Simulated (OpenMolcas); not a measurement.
# CH3NS (SMILES [H]/N=C/S) at 5 levels

Wanted: a comparison of 5 runs (HF/3-21G, HF/def2-SVP, M06-2X/6-31G**, PBE/def2-TZVP, MP2/def2-SVPD) of CH3NS. 

The calculation is run with OpenMolcas 26.06.

3 further runs of the same task are left out: 3 that didn't finish.

**1. The molecule**

CH3NS has 6 atoms, charge 0, and is taken as a singlet. As SMILES, `[H]/N=C/S`. The shape is that of a GFN2-xTB optimisation. This is one conformer, not always the lowest.

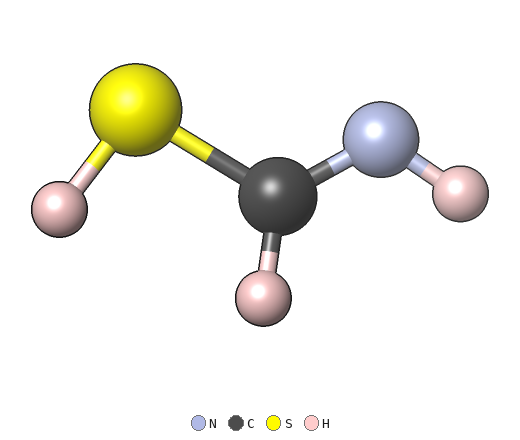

The structure, seen from a chosen angle (nitrogen light blue, carbon dark grey, sulfur yellow, hydrogen pink).

**2. Energy and forces at HF/3-21G (run 1)**

The input, coord.xyz:

```xyz
6

N     -1.022640    -0.668320    -0.613450
C     -0.090510     0.017900    -0.138700
S      0.655220    -0.472170     1.370940
H     -1.421160    -0.342600    -1.487290
H      0.348420     0.929910    -0.557120
H      1.530670     0.535270     1.425620
```

The input, calc.inp:

```
* CH3NS Hartree-Fock
>>> EXPORT MOLCAS_PRINT=2

&gateway
 baslib = $CurrDir
 coord = coord.xyz
 basis = 3-21G
 group = NoSym

&seward

&scf
 thresholds = 1e-10 1e-07 1e-07 1e-05
 prorbitals = 0

&alaska
```

The basis set 3-21G is read from a file made from the Basis Set Exchange's data (not shown).

On the command line:

```bash
$ export MOLCAS_MEM=1860
$ pymolcas calc.inp > calc.log
```

Standard output:

```text
--- Start Module: gateway ---
[...]
--- Stop Module: gateway /rc=_RC_ALL_IS_WELL_ ---
[...]
      Basis functions           37
[...]
--- Start Module: scf ---
[...]
       Convergence after  14 Iterations
[...]
::    Total SCF energy                               -489.0449473127
[...]
      Total spin, S                                     0.0000000000
[...]
      Total electronic charge=   32.000000
      Total            charge=   -0.000000
[...]
      Dipole Moment (debye):
      Origin of the operator (angstrom)=    0.0984   -0.3788    0.5402
                   X=  1.1496E+00               Y=  3.0272E+00               Z= -1.7812E+00           Total=  3.6957E+00
      Quadrupole Moment (debye*angstrom):
[...]
--- Stop Module: scf /rc=_RC_ALL_IS_WELL_ ---
[...]
--- Start Module: alaska ---
[...]
 *              Molecular gradients               *
 **************************************************
  Irreducible representation: a
 ------------------------------------------------------------------------------------------
                              X                       Y                       Z
 ------------------------------------------------------------------------------------------
  N1               -2.72190719734766E-03   -5.09192697305494E-03    1.66880542211079E-03
  C2                1.47653419955986E-02   -1.32983142149676E-02    3.40247466031860E-02
  S3               -1.20147206357037E-02    1.35591063120373E-02   -3.04491585911411E-02
  H4               -1.54141417513576E-03   -3.19574320975624E-04   -1.46287186997984E-03
  H5                7.66315760403380E-03    9.73979436323225E-03   -7.20437980246569E-04
  H6               -6.15045759145616E-03   -4.58908516626089E-03   -3.06108358393653E-03
 ------------------------------------------------------------------------------------------
[...]
```

It took 3.3 s on 1 thread of Arm Neoverse N1, shared host; peak memory 0.37 GiB.

**3. Energy and gradient at HF/def2-SVP (run 2)**

The input, calc.input:

```
* CH3NS Hartree-Fock
>>> EXPORT MOLCAS_PRINT=2

&GATEWAY
  BASLIB=$CurrDir
  COORD
  6
  bohr
  N     -1.93250952    -1.26294176    -1.15925249
  C     -0.17103911     0.03382610    -0.26210501
  S      1.23818635    -0.89227198     2.59070113
  H     -2.68560318    -0.64742017    -2.81057077
  H      0.65841838     1.75727522    -1.05280422
  H      2.89254709     1.01151370     2.69403136
  BASIS=def2-SVP
  GROUP=NoSym

&SEWARD

&SCF
  THRESHOLDS=1e-10 1e-07 1e-07 1e-05
  PRORBITALS=1 2

&ALASKA
```

The basis set def2-SVP is read from a file made from the Basis Set Exchange's data (not shown).

On the command line:

```bash
$ export MOLCAS_MEM=1860
$ pymolcas calc.input > calc.log
```

Standard output:

```text
--- Start Module: gateway ---
[...]
--- Stop Module: gateway /rc=_RC_ALL_IS_WELL_ ---
[...]
      Basis functions           61
[...]
--- Start Module: scf ---
[...]
       Convergence after  14 Iterations
[...]
::    Total SCF energy                               -491.3671989952
[...]
      Total spin, S                                     0.0000000000
[...]
      Total electronic charge=   32.000000
      Total            charge=   -0.000000
[...]
      Dipole Moment (debye):
      Origin of the operator (angstrom)=    0.0984   -0.3788    0.5402
                   X=  1.2667E+00               Y=  2.6916E+00               Z= -1.2635E+00           Total=  3.2320E+00
      Quadrupole Moment (debye*angstrom):
[...]
--- Stop Module: scf /rc=_RC_ALL_IS_WELL_ ---
[...]
--- Start Module: alaska ---
[...]
 *              Molecular gradients               *
 **************************************************
  Irreducible representation: a
 ------------------------------------------------------------------------------------------
                              X                       Y                       Z
 ------------------------------------------------------------------------------------------
  N1               -3.17132780604368E-03   -4.21097969192985E-03    1.43893420529118E-04
  C2                1.10904478770788E-02    4.18691771276158E-03    1.01619335193899E-02
  S3               -4.86126146351218E-03    5.74009830724975E-05   -6.42503514364279E-03
  H4               -8.26124451509669E-03   -3.70719544513243E-03   -6.58093440304519E-03
  H5                5.10813727846604E-03    2.20954244029636E-03    4.13562257367550E-03
  H6                9.52486290968224E-05    1.46431400099178E-03   -1.43547996685001E-03
 ------------------------------------------------------------------------------------------
[...]
```

Run time: 5.1 s. Hardware: 1 thread of Arm Neoverse N1, shared host; peak memory 0.4 GiB.

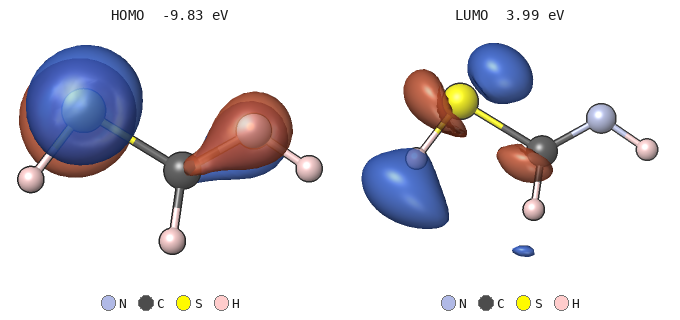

Frontier orbitals of this run, surfaces at ±0.2 Å^-3/2.

Runs 3 to 4 aren't shown in full; the table further down has their settings and results.

**4. A single-point energy at MP2/def2-SVPD (run 5)**

The input, mol.xyz:

```xyz
6

N     -1.022640    -0.668320    -0.613450
C     -0.090510     0.017900    -0.138700
S      0.655220    -0.472170     1.370940
H     -1.421160    -0.342600    -1.487290
H      0.348420     0.929910    -0.557120
H      1.530670     0.535270     1.425620
```

The input, test.inp:

```
* CH3NS MP2
>>> EXPORT MOLCAS_PRINT=2

&GATEWAY
  BasLib
  $CurrDir
  Coord
  mol.xyz
  Basis
  def2-SVPD
  Group
  NoSym

&SEWARD

&SCF
  Thresholds
  1e-10 1e-07 1e-07 1e-05
  PrOrbitals
  1 1

&MBPT2
  Frozen
  7
```

The basis set def2-SVPD is read from a file made from the Basis Set Exchange's data (not shown).

On the command line:

```bash
$ export MOLCAS_MEM=1860
$ pymolcas test.inp > test.log
```

Standard output:

```text
--- Start Module: gateway ---
[...]
--- Stop Module: gateway /rc=_RC_ALL_IS_WELL_ ---
[...]
      Basis functions           91
[...]
--- Start Module: scf ---
[...]
       Convergence after  16 Iterations
[...]
::    Total SCF energy                               -491.3814662837
[...]
      Total spin, S                                     0.0000000000
[...]
      Total electronic charge=   32.000000
      Total            charge=   -0.000000
[...]
      Dipole Moment (debye):
      Origin of the operator (angstrom)=    0.0984   -0.3788    0.5402
                   X=  1.2500E+00               Y=  2.5708E+00               Z= -1.1540E+00           Total=  3.0828E+00
      Quadrupole Moment (debye*angstrom):
[...]
--- Stop Module: scf /rc=_RC_ALL_IS_WELL_ ---
[...]
--- Start Module: mbpt2 ---
[...]
WARNING!
Default frozen orbitals as non valence orbitals is overwritten by user input.
Default values:   7
[...]
       Reference weight ( Cref**2 )         =        0.85406
::    Total MBPT2 energy                             -491.8338500832
[...]
      Total MBPT2 calculations                           0.36      0.43
--- Stop Module: mbpt2 /rc=_RC_ALL_IS_WELL_ ---
[...]
```

Wall time 11 s (1 thread of Arm Neoverse N1, shared host); peak memory 0.5 GiB.

**5. All runs side by side**

```
run                                 level  integration grid      task  energy (Eh)  dipole moment (D) of the reference  HOMO energy (eV)  LUMO energy (eV)  wall time
  1                              HF/3-21G                 –  gradient  -489.044947                                3.70             -9.91              4.53      3.3 s
  2                           HF/def2-SVP                 –  gradient  -491.367199                                3.23             -9.83              3.99      5.1 s
  3  M06-2X/6-31G** (spherical functions)         UltraFine  gradient  -492.737344                                3.01             -8.28              1.12       31 s
  4                         PBE/def2-TZVP         UltraFine  gradient  -492.594190                                2.70             -6.18             -1.39       81 s
  5                         MP2/def2-SVPD                 –    energy  -491.833850                                3.08            -10.02              2.19       11 s
```

**6. What came out**

| quantity | value |
| --- | --- |
| run 5: total energy | -491.83385 Eh |
| run 5: dipole moment (mean-field density) | 3.08 D |
| run 5: HOMO energy (Hartree–Fock orbitals) | -10.02 eV |
| run 5: LUMO energy (Hartree–Fock orbitals) | 2.19 eV |
| run 5: HOMO–LUMO gap (Hartree–Fock orbitals) | 12.20 eV |
| run 5: correlation energy (7 core orbitals frozen) | -452.4 mEh |

What this shows: Over runs 1, 2, 3, 4 the dipole moment (its size) runs from 2.70 D (PBE/def2-TZVP) to 3.70 D (HF/3-21G). The two ends differ in method and basis. Over runs 1, 2, 3, 4 the HOMO–LUMO gap runs from 4.79 eV (PBE/def2-TZVP) to 14.44 eV (HF/3-21G). Totals of different functionals can't be ranked against each other. All runs together took 2.2 min, the longest 81 s.
